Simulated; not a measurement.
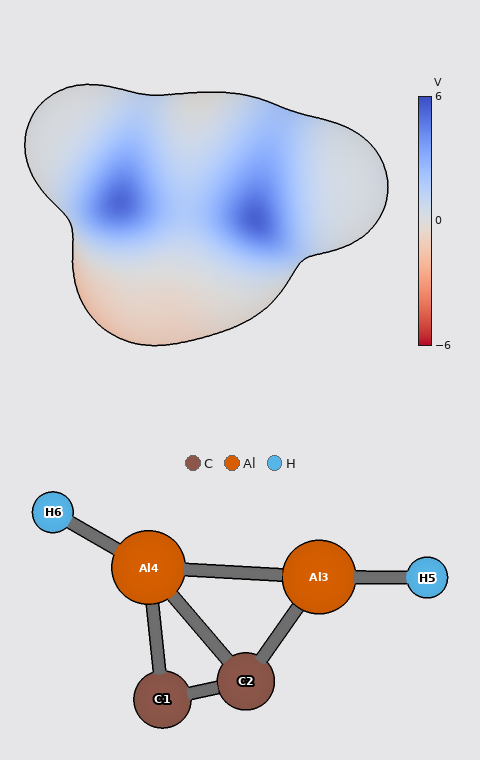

C2H2Al2. The molecular electrostatic potential painted on the density surface at 0.004 e/bohr³, seen at a tilt; the colour scale runs from red (negative) to blue (positive). The bare structure is drawn below in the same view.

Geometry: PBE0-D3(BJ)/pcseg-1.

Computed with isolated molecule in a Gaussian basis; Kohn-Sham density functional theory, functional PBE0.

```yaml
atoms:
  - { symbol: C, position_ang: [-0.1925, 1.0808, -2.7907] }
  - { symbol: C, position_ang: [0.6453, 0.2025, -3.1602] }
  - { symbol: Al, position_ang: [2.5843, -0.0711, -3.2335] }
  - { symbol: Al, position_ang: [1.5037, 1.9876, -2.3449] }
  - { symbol: H, position_ang: [3.3452, -1.3451, -3.7810] }
  - { symbol: H, position_ang: [1.5744, 3.4250, -1.7037] }
```

Describe the electrostatic potential map.

Answer. The most negative region (about −1.8 V) lies over C1, the most positive (about +5.2 V) over Al3 and Al4.

The run behind this (6 atoms in its input) took 7.5 s of wall time on one thread of Arm Neoverse V1. Launch command: `dft run input.yaml --threads 1 --pin off --max-ram 2610MiB --events-out events.jsonl --progress --plain --runs-dir runs`. The host was shared, so the time is rough. The program was a development build.
